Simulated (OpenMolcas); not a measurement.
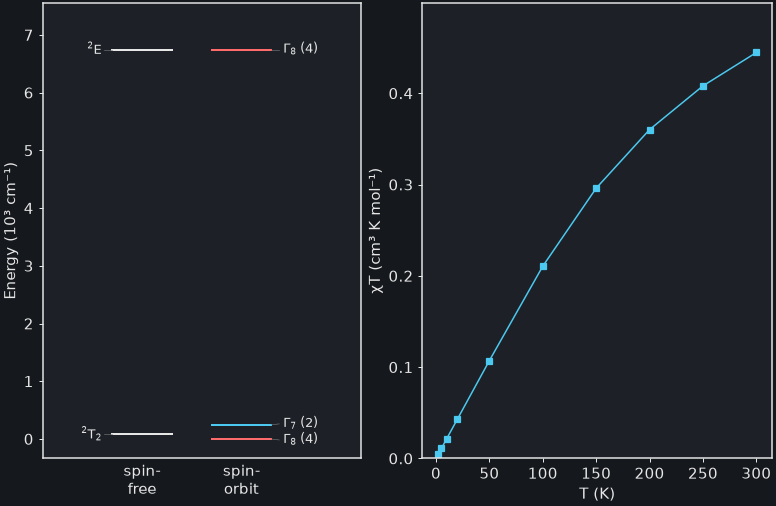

Levels of a 3d ion of charge +3 as a dopant in CsCaBr₃, a cluster with its 6 nearest Br⁻ at 2.845 Å (octahedron) embedded in model potentials and point charges; the geometry was set, not optimised. Labels give the representation in O, Td, D4 or D3 as the site allows (double group for half-integer spin) where it could be assigned and, in brackets, the degeneracy; spin-free states, where drawn, share the zero of the spin-orbit levels. The calculation used state-averaged CASSCF, the open shell active, basis ANO-RCC-VTZP on the metal and ANO-RCC-VDZP on the ligands, DKH2 scalar Hamiltonian, spin-orbit coupling by RASSI with atomic mean-field integrals (OpenMolcas). Powder susceptibility by Van Vleck's formula.

Which ion is the dopant?

Answer. Ti³⁺ (3d). The ground level is Γ₈, 4-fold degenerate, 100 % from states of spin multiplicity 2. The next level lies at 246 cm⁻¹ (Γ₇). The lowest spin-free state is ²T₂, from the free-ion D term; of the same spin there follows at 6,660 cm⁻¹ (²E) above it. A ligand-field fit to the spin-free states gives |10Dq| = 6,660 cm⁻¹. χT is close to 0 cm³ K mol⁻¹ at 2 K and 0.445 at 300 K, an effective moment of 1.89 μB. The active orbitals hold 90 to 98 % metal character (Löwdin), and the Mulliken charge of the metal is +0.63.

Known limits: covalent bonds, ligand orbitals missing from the active space; the geometry is set by hand, with no relaxation and no charge compensation.

Run time: the OpenMolcas run behind this (15 atoms in its input) took 55 s of wall time on one thread of Arm Neoverse V1. The command was `OMP_NUM_THREADS=1 MOLCAS_MEM=2457 MOLCAS_PROJECT=a pymolcas a.inp > a.log`. The host was shared, so the time is rough.
